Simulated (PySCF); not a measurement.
```xyz
21

C     2.3006    0.8405    0.3952
C     2.1349   -0.5415   -0.2327
Si    0.6035   -0.6680   -1.3573
Cl    0.5227   -2.5451   -2.1342
C    -1.0194   -0.3772   -0.3689
C    -1.1598   -1.2587    0.8731
O    -0.9731    1.0116   -0.0589
C    -2.1948    1.5715    0.3493
H     1.4004    1.1247    0.9322
H     2.4798    1.5888   -0.3722
H     3.1404    0.8514    1.0877
H     2.0718   -1.2892    0.5622
H     3.0320   -0.7854   -0.8057
H     0.6488    0.2859   -2.4650
H    -1.8903   -0.5612   -1.0202
H    -2.1307   -1.1258    1.3478
H    -0.3854   -1.0108    1.5952
H    -1.0581   -2.3035    0.5898
H    -2.9869    1.3632   -0.3808
H    -2.0347    2.6467    0.4127
H    -2.5105    1.1992    1.3300
```

Geometry: GFN2-xTB.

Level of theory: PBE0/pcSseg-1, SCF density, gas phase, non-relativistic in PySCF.

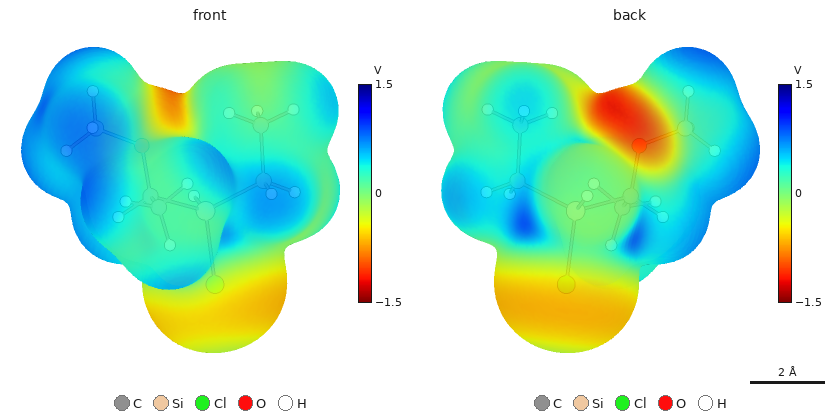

C5H13ClOSi. The molecular electrostatic potential painted on the density surface at 0.002 e/bohr³, seen from the front and from behind; red is negative and blue positive.

**Describe the electrostatic potential map.**

The most negative region (about −1.2 V) lies over O7, the most positive (about +0.8 V) over the C, H and Si atoms. O7 is a likely acceptor of a hydrogen bond.

Time and hardware: the PBE0/pcSseg-1 NMR shielding run behind this (21 atoms in its input) took 42 s (wall time) on one thread of Arm Neoverse V2, with a peak memory of 1 GiB. The host was shared, so the time is rough.
